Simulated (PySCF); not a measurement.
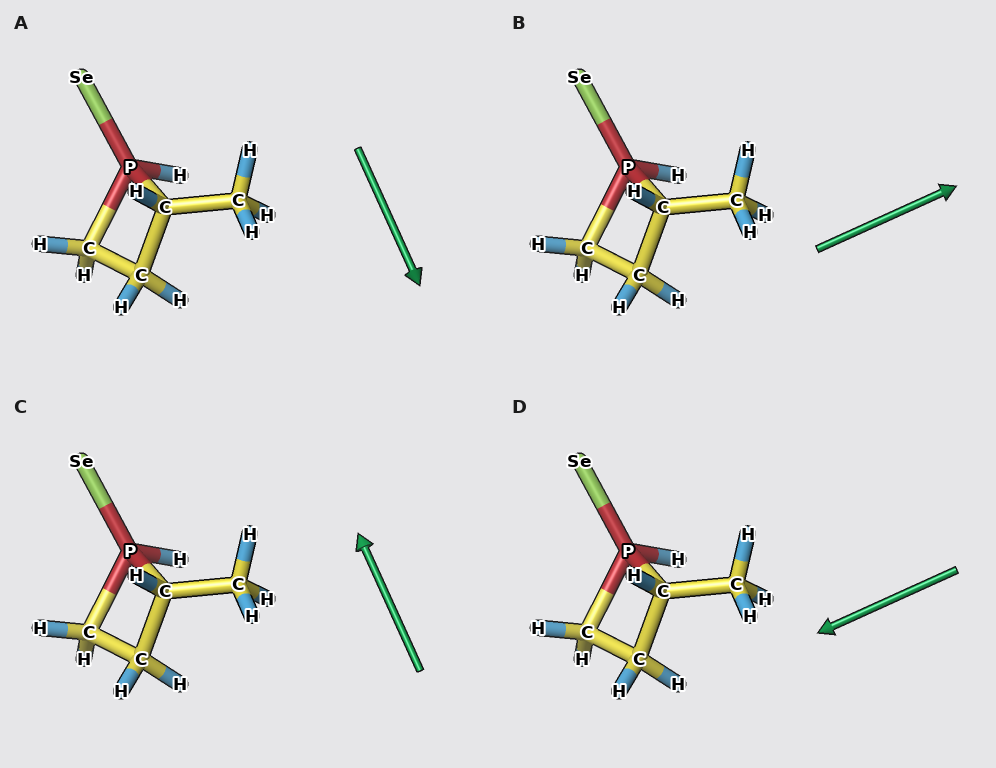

The same molecule four times, each with an arrow. The computed structure is the end point of a GFN2-xTB optimisation. No frequency run is at hand to confirm it as a minimum. Method: CAM-B3LYP/def2-SVPD, gas phase (PySCF 2.14.0).

Question: Which arrow points along the dipole moment, from the negative to the positive end?

Answer: A. The dipole moment is 4.90 D.

The geometry is semi-empirical. Around P, Se such bond lengths and angles can be off by a tenth of an ångström or more and by several degrees, and values that hang on the shape move with them.

Timing: the TDDFT CAM-B3LYP/def2-SVPD run behind this (15 atoms in its input) took 45 s (wall time) on one thread of Arm Neoverse V1, with a peak memory of 1 GiB. The host was shared with other jobs, which can slow a run.
